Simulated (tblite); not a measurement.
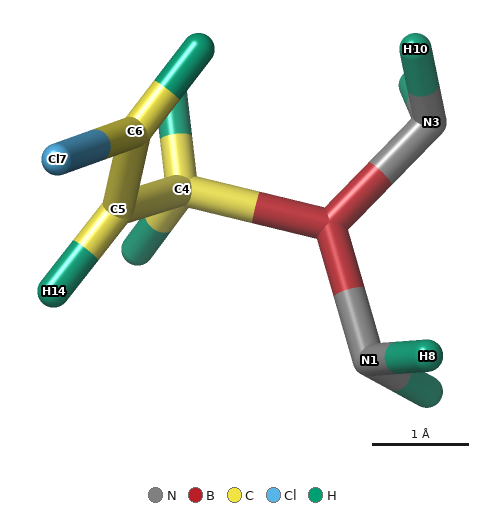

*The input geometry (stick view, seen at a tilt; atoms are numbered from 1 in the order of the input).*

Geometry relaxation of C$_{3}$H$_{8}$BClN$_{2}$ (part 1 of 4)

System: C$_{3}$H$_{8}$BClN$_{2}$.
Method: GFN2-xTB geometry optimisation, gas phase (tblite 0.8.0).

It belongs to a series of runs on one base structure; here: constitutional isomer.

### Input
```
{"job": {"kind": "relax", "xc": "GFN2-xTB", "basis": "xTB"}, "charge": 0, "multiplicity": 1}
N     -1.406100     1.229700    -0.789300
B     -1.017400     0.180700     0.220400
N     -1.522300     0.260500     1.662500
C     -0.043000    -1.007700    -0.211700
C      1.290100    -0.487700    -0.641000
C      2.185800    -0.023500     0.224500
Cl     3.744000     0.583200    -0.332700
H     -1.112500     2.162400    -0.399900
H     -2.453400     1.232500    -0.830900
H     -0.703000     0.298400     2.293300
H     -2.038500    -0.630000     1.859600
H      0.089700    -1.730100     0.640900
H     -0.523500    -1.560200    -1.034100
H      1.535100    -0.497900    -1.710600
H      1.970500    -0.002400     1.293100
```

The first line tells a small driver script what to run in tblite; the rest is the geometry in Å.

Hardware: 1 CPU thread, shared host.

Command:
```bash
OMP_NUM_THREADS=1 python <driver script> task.json out
```

### Log
```
step      E/eV     max force
  0    -600.88364    1.587
  1    -601.04150    1.030
  2    -601.11470    0.488
  3    -601.12820    0.450
  4    -601.13576    0.218
  5    -601.13832    0.167
  6    -601.14051    0.141
  7    -601.14295    0.133
  8    -601.14427    0.084
  9    -601.14539    0.080
 10    -601.14636    0.093
 11    -601.14771    0.125
 12    -601.14924    0.119
 13    -601.15073    0.110
 14    -601.15214    0.107
 15    -601.15391    0.137
 16    -601.15638    0.161
 17    -601.15913    0.161
 18    -601.16143    0.133
 19    -601.16340    0.134
 20    -601.16551    0.155
 21    -601.16828    0.150
 22    -601.17201    0.184
 23    -601.17688    0.176
 24    -601.18403    0.276
 25    -601.19628    0.492
 26    -601.21647    0.774
 27    -601.19557    1.733
 28    -601.30792    0.913
 29    -601.38740    1.028
 30    -601.49784    1.647
 31    -601.54124    1.683
 32    -601.67769    1.232
 33    -601.75203    0.852
 34    -601.82035    1.485
 35    -601.88327    0.881
 36    -601.94187    0.647
 37    -602.03089    0.912
 38    -602.09635    0.897
 39    -602.15601    1.204
 40    -602.22476    0.531
 41    -602.26965    0.453
 42    -602.31778    0.532
 43    -602.34610    0.504
 44    -602.38338    0.693
 45    -602.43083    0.532
 46    -602.48537    0.926
 47    -602.53485    0.454
 48    -602.55996    0.525
 49    -602.59642    0.725
 50    -602.62458    0.644
 51    -602.64735    0.393
 52    -602.66176    0.309
 53    -602.67401    0.348
 54    -602.68971    0.224
 55    -602.69560    0.198
 56    -602.69873    0.148
 57    -602.70092    0.165
 58    -602.70355    0.128
 59    -602.70585    0.104
 60    -602.70729    0.077
 61    -602.70789    0.076
 62    -602.70861    0.057
 63    -602.70905    0.052
 64    -602.70946    0.061
 65    -602.70979    0.058
 66    -602.71012    0.045
 67    -602.71040    0.041
 68    -602.71067    0.047
 69    -602.71092    0.046
 70    -602.71112    0.037
 71    -602.71125    0.039
 72    -602.71136    0.033
 73    -602.71150    0.031
 74    -602.71165    0.025
 75    -602.71178    0.024
 76    -602.71190    0.030
 77    -602.71204    0.045
 78    -602.71222    0.052
 79    -602.71246    0.049
 80    -602.71272    0.039
 81    -602.71301    0.050
 82    -602.71341    0.059
 83    -602.71398    0.061
 84    -602.71456    0.055
 85    -602.71490    0.044
 86    -602.71505    0.045
 87    -602.71520    0.045
 88    -602.71543    0.045
 89    -602.71581    0.054
 90    -602.71625    0.054
 91    -602.71659    0.036
 92    -602.71677    0.039
 93    -602.71694    0.043
 94    -602.71716    0.044
 95    -602.71739    0.033
 96    -602.71751    0.023
 97    -602.71756    0.017
 98    -602.71759    0.018
 99    -602.71762    0.022
100    -602.71766    0.018
101    -602.71771    0.015
102    -602.71775    0.014
103    -602.71779    0.016
104    -602.71782    0.015
105    -602.71784    0.015
106    -602.71787    0.013
107    -602.71790    0.015
108    -602.71793    0.012
109    -602.71795    0.009
```

### Trajectory as extended XYZ (Å, eV, eV/Å), 53 of the 110 frames kept, from step=0 to step=109
```
15
Properties=species:S:1:pos:R:3:forces:R:3 step=0 energy=-600.88364
N    -1.4061    1.2297   -0.7893   -0.4010  -0.0400   1.5350
B    -1.0174    0.1807    0.2204   -0.5360   0.9890   0.3530
N    -1.5223    0.2605    1.6625    0.4070  -0.9110  -0.8920
C    -0.0430   -1.0077   -0.2117   -0.2270  -0.7670   0.4290
C     1.2901   -0.4877   -0.6410    0.4630   0.0320  -0.3320
C     2.1858   -0.0235    0.2245   -0.0240  -0.0260  -0.3380
Cl    3.7440    0.5832   -0.3327   -0.7050  -0.2460   0.4920
H    -1.1125    2.1624   -0.3999   -0.6000  -1.1090  -0.5900
H    -2.4534    1.2325   -0.8309    1.2100   0.2910   0.0140
H    -0.7030    0.2984    2.2933   -0.7860  -0.1760  -0.3680
H    -2.0385   -0.6300    1.8596    0.6970   1.0660   0.0330
H     0.0897   -1.7301    0.6409   -0.0520   0.5490  -0.7080
H    -0.5235   -1.5602   -1.0341    0.3090   0.1440   0.1930
H     1.5351   -0.4979   -1.7106   -0.2410   0.0610   0.5230
H     1.9705   -0.0024    1.2931    0.4860   0.1440  -0.3440
15
Properties=species:S:1:pos:R:3:forces:R:3 step=2 energy=-601.11470
N    -1.4140    1.2187   -0.7379    0.1460  -0.3870   0.1800
B    -1.0302    0.2057    0.2333    0.2970  -0.3760   0.0930
N    -1.5053    0.2392    1.6289    0.0270   0.1860  -0.2060
C    -0.0467   -1.0181   -0.2050   -0.0160   0.3780  -0.1950
C     1.2929   -0.4927   -0.6455   -0.1050  -0.0900   0.2090
C     2.1861   -0.0237    0.2155   -0.2300  -0.1250  -0.1740
Cl    3.7200    0.5752   -0.3140   -0.1140  -0.0130   0.2170
H    -1.1318    2.1327   -0.4177   -0.0370   0.2180  -0.0280
H    -2.4193    1.2441   -0.8311   -0.1340   0.1440  -0.0630
H    -0.7303    0.2921    2.2809   -0.1040  -0.0150   0.0080
H    -2.0185   -0.6005    1.8628   -0.0190  -0.0140   0.1020
H     0.0887   -1.7155    0.6215    0.0160  -0.0070   0.0190
H    -0.5129   -1.5570   -1.0288    0.0920  -0.0210  -0.0340
H     1.5271   -0.4954   -1.6981   -0.1200   0.0330  -0.0480
H     1.9897    0.0031    1.2794    0.3010   0.0890  -0.0800
15
Properties=species:S:1:pos:R:3:forces:R:3 step=4 energy=-601.13576
N    -1.4109    1.2054   -0.7232   -0.0140   0.0800  -0.0850
B    -1.0195    0.1940    0.2384    0.0800  -0.0920  -0.0420
N    -1.5032    0.2419    1.6181   -0.0910   0.0310   0.1470
C    -0.0480   -1.0084   -0.2096   -0.0140  -0.1700  -0.0020
C     1.2865   -0.4984   -0.6448    0.1090   0.0830   0.0640
C     2.1803   -0.0270    0.2117   -0.1370  -0.0910  -0.1430
Cl    3.7116    0.5735   -0.3017    0.0250   0.0260   0.0860
H    -1.1369    2.1342   -0.4227    0.0030  -0.0230  -0.0270
H    -2.4174    1.2516   -0.8336    0.0160   0.0050  -0.0040
H    -0.7389    0.2910    2.2796    0.0100   0.0520   0.0690
H    -2.0158   -0.5950    1.8674   -0.0620   0.0030   0.0460
H     0.0889   -1.7120    0.6175    0.0000   0.0390  -0.0380
H    -0.5071   -1.5570   -1.0300    0.0270   0.0000  -0.0690
H     1.5198   -0.4936   -1.6968   -0.1000   0.0170  -0.0920
H     2.0062    0.0079    1.2738    0.1480   0.0400   0.0900
15
Properties=species:S:1:pos:R:3:forces:R:3 step=6 energy=-601.14051
N    -1.4100    1.2048   -0.7242    0.0160   0.0000  -0.0260
B    -1.0147    0.1882    0.2379   -0.1010   0.0970   0.0150
N    -1.5063    0.2442    1.6217    0.0140  -0.0280   0.0130
C    -0.0482   -1.0127   -0.2113    0.0080  -0.0710  -0.0240
C     1.2858   -0.4980   -0.6458   -0.0360   0.0000  -0.0730
C     2.1768   -0.0297    0.2094    0.0710   0.0240   0.0640
Cl    3.7111    0.5744   -0.2954    0.0210   0.0220   0.0440
H    -1.1374    2.1344   -0.4246    0.0180  -0.0370  -0.0140
H    -2.4170    1.2533   -0.8342    0.0360  -0.0210   0.0090
H    -0.7401    0.2933    2.2827   -0.0270   0.0490   0.0480
H    -2.0185   -0.5941    1.8707   -0.0420   0.0300   0.0410
H     0.0891   -1.7105    0.6158    0.0150  -0.0550   0.0170
H    -0.5048   -1.5574   -1.0338    0.0060  -0.0350  -0.0800
H     1.5135   -0.4924   -1.7002   -0.0820   0.0260  -0.0490
H     2.0164    0.0104    1.2755    0.0820  -0.0010   0.0150
15
Properties=species:S:1:pos:R:3:forces:R:3 step=8 energy=-601.14427
N    -1.4079    1.2032   -0.7263    0.0230  -0.0340   0.0080
B    -1.0159    0.1875    0.2389   -0.0660   0.0110   0.0290
N    -1.5080    0.2448    1.6252    0.0490  -0.0250  -0.0520
C    -0.0486   -1.0199   -0.2149   -0.0290   0.0780  -0.0080
C     1.2839   -0.4971   -0.6493   -0.0010   0.0130   0.0430
C     2.1765   -0.0315    0.2092    0.0420   0.0140  -0.0040
Cl    3.7119    0.5769   -0.2859    0.0370   0.0280  -0.0190
H    -1.1366    2.1325   -0.4274    0.0420  -0.0040  -0.0020
H    -2.4144    1.2537   -0.8345    0.0030  -0.0310  -0.0040
H    -0.7439    0.2989    2.2890   -0.0480   0.0400   0.0180
H    -2.0240   -0.5909    1.8770   -0.0170   0.0400   0.0290
H     0.0904   -1.7132    0.6150    0.0080  -0.0820  -0.0060
H    -0.5017   -1.5605   -1.0429    0.0060  -0.0390  -0.0200
H     1.5015   -0.4890   -1.7068   -0.0370   0.0470   0.0100
H     2.0324    0.0126    1.2780   -0.0120  -0.0550  -0.0230
15
Properties=species:S:1:pos:R:3:forces:R:3 step=10 energy=-601.14636
N    -1.4057    1.2009   -0.7272   -0.0020  -0.0030   0.0130
B    -1.0201    0.1869    0.2405    0.0420  -0.0800  -0.0220
N    -1.5069    0.2436    1.6249   -0.0210   0.0190   0.0050
C    -0.0507   -1.0212   -0.2167   -0.0010  -0.0030   0.0210
C     1.2830   -0.4952   -0.6490   -0.0020   0.0300   0.0410
C     2.1790   -0.0319    0.2086    0.0040  -0.0030  -0.0340
Cl    3.7150    0.5804   -0.2817    0.0220   0.0200  -0.0450
H    -1.1332    2.1306   -0.4295    0.0360  -0.0100  -0.0070
H    -2.4122    1.2517   -0.8351   -0.0020  -0.0190  -0.0140
H    -0.7492    0.3053    2.2942   -0.0220   0.0380   0.0110
H    -2.0284   -0.5860    1.8828   -0.0130   0.0210   0.0190
H     0.0913   -1.7194    0.6128   -0.0180  -0.0110  -0.0720
H    -0.4991   -1.5643   -1.0491    0.0270   0.0150   0.0490
H     1.4917   -0.4835   -1.7095   -0.0100   0.0580   0.0560
H     2.0410    0.0100    1.2782   -0.0410  -0.0700  -0.0210
15
Properties=species:S:1:pos:R:3:forces:R:3 step=13 energy=-601.15073
N    -1.4008    1.1942   -0.7269   -0.0010  -0.0220   0.0030
B    -1.0239    0.1761    0.2416    0.0700  -0.0040   0.0110
N    -1.5080    0.2443    1.6247   -0.0750   0.0470   0.0400
C    -0.0529   -1.0247   -0.2176    0.0720  -0.0820   0.0130
C     1.2792   -0.4864   -0.6441   -0.0020   0.0220  -0.0430
C     2.1872   -0.0319    0.2050   -0.0290  -0.0160   0.0220
Cl    3.7237    0.5907   -0.2822   -0.0810  -0.0190  -0.0440
H    -1.1197    2.1237   -0.4349   -0.0080  -0.0470  -0.0090
H    -2.4073    1.2442   -0.8383    0.0210   0.0200  -0.0070
H    -0.7641    0.3260    2.3063    0.0030   0.0340  -0.0260
H    -2.0401   -0.5726    1.8981   -0.0020  -0.0130   0.0010
H     0.0906   -1.7362    0.5983   -0.0020   0.0090   0.0190
H    -0.4897   -1.5696   -1.0545    0.0040   0.0520   0.0070
H     1.4703   -0.4609   -1.7060    0.0330   0.0690  -0.0060
H     2.0511   -0.0090    1.2748   -0.0020  -0.0510   0.0200
15
Properties=species:S:1:pos:R:3:forces:R:3 step=15 energy=-601.15391
N    -1.3969    1.1861   -0.7259    0.0340  -0.0640  -0.0200
B    -1.0203    0.1670    0.2439   -0.0300   0.0790   0.0770
N    -1.5147    0.2492    1.6267   -0.0040   0.0020  -0.0290
C    -0.0488   -1.0318   -0.2172    0.0050   0.0370   0.0050
C     1.2762   -0.4781   -0.6426    0.0080  -0.0250  -0.0350
C     2.1904   -0.0334    0.2037   -0.0230  -0.0170   0.0510
Cl    3.7229    0.5967   -0.2874   -0.0980  -0.0160  -0.0310
H    -1.1100    2.1150   -0.4394   -0.0080  -0.0370   0.0010
H    -2.4024    1.2404   -0.8415    0.0210   0.0160   0.0120
H    -0.7754    0.3443    2.3124   -0.0180   0.0290  -0.0460
H    -2.0485   -0.5637    1.9094    0.0170  -0.0110  -0.0080
H     0.0901   -1.7487    0.5895    0.0560  -0.0460   0.1160
H    -0.4826   -1.5689   -1.0573   -0.0320   0.0180  -0.0610
H     1.4581   -0.4373   -1.7036    0.0420   0.0730  -0.0790
H     2.0574   -0.0286    1.2736    0.0300  -0.0390   0.0470
15
Properties=species:S:1:pos:R:3:forces:R:3 step=17 energy=-601.15913
N    -1.3875    1.1676   -0.7261    0.0490  -0.0400  -0.0550
B    -1.0147    0.1558    0.2533   -0.1150   0.0590   0.0480
N    -1.5283    0.2583    1.6291    0.0700  -0.0550  -0.0690
C    -0.0413   -1.0436   -0.2149   -0.1040   0.1220   0.0110
C     1.2720   -0.4656   -0.6433   -0.0050  -0.0760   0.0110
C     2.1925   -0.0386    0.2049   -0.0250  -0.0370   0.0350
Cl    3.7124    0.6059   -0.2992   -0.0490   0.0230  -0.0030
H    -1.0938    2.0959   -0.4476    0.0240  -0.0020   0.0020
H    -2.3915    1.2353   -0.8460    0.0110  -0.0180   0.0340
H    -0.7966    0.3792    2.3190   -0.0330   0.0270  -0.0380
H    -2.0615   -0.5494    1.9283    0.0470  -0.0160  -0.0200
H     0.0943   -1.7723    0.5823    0.1110  -0.0090   0.0810
H    -0.4725   -1.5649   -1.0663   -0.0570  -0.0010  -0.0330
H     1.4405   -0.3890   -1.7054    0.0190   0.0560  -0.0400
H     2.0716   -0.0666    1.2760    0.0580  -0.0330   0.0370
15
Properties=species:S:1:pos:R:3:forces:R:3 step=19 energy=-601.16340
N    -1.3782    1.1525   -0.7297    0.0110   0.0410  -0.0520
B    -1.0158    0.1502    0.2619   -0.0430  -0.0410  -0.0770
N    -1.5361    0.2622    1.6283    0.0140  -0.0330  -0.0110
C    -0.0409   -1.0484   -0.2119   -0.0610   0.0160   0.0030
C     1.2685   -0.4605   -0.6441   -0.0380  -0.0290   0.0360
C     2.1917   -0.0455    0.2078   -0.0150  -0.0520  -0.0100
Cl    3.7001    0.6141   -0.3085   -0.0080   0.0430   0.0210
H    -1.0805    2.0804   -0.4542    0.0470   0.0170  -0.0140
H    -2.3819    1.2307   -0.8472   -0.0010  -0.0310   0.0290
H    -0.8139    0.4074    2.3213   -0.0020   0.0400  -0.0010
H    -2.0678   -0.5402    1.9408    0.0500  -0.0530  -0.0180
H     0.1041   -1.7879    0.5806    0.0730   0.1030  -0.0450
H    -0.4686   -1.5605   -1.0735   -0.0620   0.0050   0.0620
H     1.4289   -0.3490   -1.7079   -0.0210   0.0110   0.0790
H     2.0862   -0.0975    1.2804    0.0550  -0.0380  -0.0010
15
Properties=species:S:1:pos:R:3:forces:R:3 step=21 energy=-601.16828
N    -1.3684    1.1418   -0.7377   -0.0390   0.0780   0.0070
B    -1.0223    0.1438    0.2638    0.0770  -0.0610  -0.1130
N    -1.5410    0.2621    1.6254   -0.0650   0.0140   0.0440
C    -0.0464   -1.0497   -0.2092    0.0690  -0.1150  -0.0260
C     1.2618   -0.4589   -0.6420   -0.0330   0.0910   0.0190
C     2.1901   -0.0564    0.2107    0.0270  -0.0360  -0.0140
Cl    3.6872    0.6251   -0.3148   -0.0090   0.0300   0.0340
H    -1.0644    2.0679   -0.4613    0.0370   0.0160  -0.0430
H    -2.3732    1.2240   -0.8452   -0.0090   0.0050   0.0040
H    -0.8301    0.4365    2.3223    0.0020   0.0500  -0.0110
H    -2.0681   -0.5374    1.9501    0.0610  -0.0930  -0.0080
H     0.1206   -1.7933    0.5773   -0.0270   0.1280  -0.0740
H    -0.4719   -1.5566   -1.0755   -0.0630  -0.0220   0.0920
H     1.4169   -0.3120   -1.7040   -0.0590  -0.0350   0.1250
H     2.1047   -0.1289    1.2846    0.0320  -0.0500  -0.0370
15
Properties=species:S:1:pos:R:3:forces:R:3 step=23 energy=-601.17688
N    -1.3503    1.1218   -0.7502   -0.0580   0.0390   0.0840
B    -1.0288    0.1246    0.2627    0.1180   0.0630   0.0410
N    -1.5550    0.2636    1.6207   -0.0510  -0.0040   0.0280
C    -0.0510   -1.0590   -0.2073    0.1290  -0.0940  -0.0530
C     1.2453   -0.4452   -0.6345    0.0300   0.1730   0.0020
C     2.1917   -0.0800    0.2150    0.0710   0.0120   0.0150
Cl    3.6620    0.6514   -0.3252   -0.0060   0.0090   0.0520
H    -1.0267    2.0431   -0.4807    0.0070   0.0280  -0.0760
H    -2.3559    1.2108   -0.8427   -0.0280   0.0860  -0.0180
H    -0.8679    0.5033    2.3244   -0.0820   0.0510  -0.1200
H    -2.0658   -0.5355    1.9720    0.1270  -0.1130  -0.0080
H     0.1495   -1.8016    0.5640   -0.1240  -0.0100   0.0650
H    -0.4806   -1.5535   -1.0749   -0.0460  -0.1180   0.0110
H     1.3832   -0.2350   -1.6868   -0.0900  -0.0550   0.0600
H     2.1459   -0.2008    1.2878    0.0040  -0.0650  -0.0830
```

Cost: the GFN2-xTB geometry optimisation behind this (15 atoms in its input) took 1.2 s of wall time on one thread of Arm Neoverse N1, with a peak memory of 0.18 GiB. The machine was shared, so the time is rough.
